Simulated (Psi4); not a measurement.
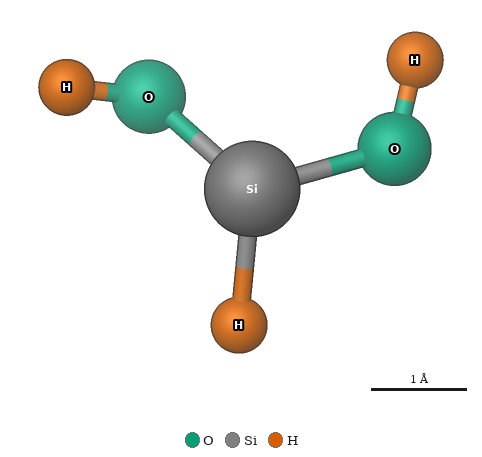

Figure 1. The structure as given in the input (ball-and-stick view, seen on its broad side). Bond lengths as drawn: H–O 0.96 Å, H–Si 1.50 Å and O–Si 1.64 to 1.65 Å.

**Field calculation, with input and output: SiH3O2**

- system: SiH3O2, multiplicity 2, SMILES O[SiH]O
- method: PKZB/6-311G*, UKS, DKH2, in an applied electric field (Psi4 1.11)

The geometry comes from this level: PBE0-D4/def2-TZVP.

**The input (h3o2si.py)**
```python
import psi4

psi4.set_memory('10 MB')
psi4.set_num_threads(1)
psi4.set_output_file('run.log', False)

m = psi4.geometry("""
0 2
O     -1.186200    -0.443400    -0.202500
Si     0.358900     0.083300    -0.457100
O      1.071000     0.255000     1.010900
H     -1.625300    -0.879000    -0.934700
H      0.393800     1.459300    -1.043800
H      0.987700    -0.475200     1.627200
symmetry c1
no_reorient
no_com
""")

psi4.set_options({
    'reference': 'uks',
    'perturb_h': True,
    'perturb_with': 'dipole',
    'perturb_dipole': [0.005, 0.0, 0.0],
    'relativistic': 'dkh',
    'dkh_order': 2,
})

energy_value = psi4.energy('pkzb/6-311G*')
print(f'pkzb/6-311G* energy: {energy_value:.10f} Eh')
for k, v in sorted(psi4.core.scalar_variables().items()):
    print(f'{k:45s} {v:18.10f}')
```

Run on 1 thread of Intel Xeon @ 2.90GHz (Ice Lake), 64 GiB of memory available, shared host.

Launch command:
```bash
python h3o2si.py
```

**Output**
```
psi4.driver.p4util.exceptions.ValidationError: set_memory(): Requested 9.54 MiB (10.0 MB); minimum 250 MiB (263 MB). Please, sir, I want some more.
```

**What the run reported**

| quantity | value |
| --- | --- |
| outcome | refused by the program |

Some settings of this run were drawn to be unusual or wrong (memory_mb set to 10). The program refused the input: “psi4.driver.p4util.exceptions.ValidationError: set_memory(): Requested 9.54 MiB (10.0 MB); minimum 250 MiB (263 MB). Please, sir, I want some more.”

Time and hardware: the Psi4 run behind this (6 atoms in its input) lasted 1.2 s of wall time on one thread of Intel Xeon Platinum 8375C (Ice Lake). The machine was shared with other jobs, which can slow a run.
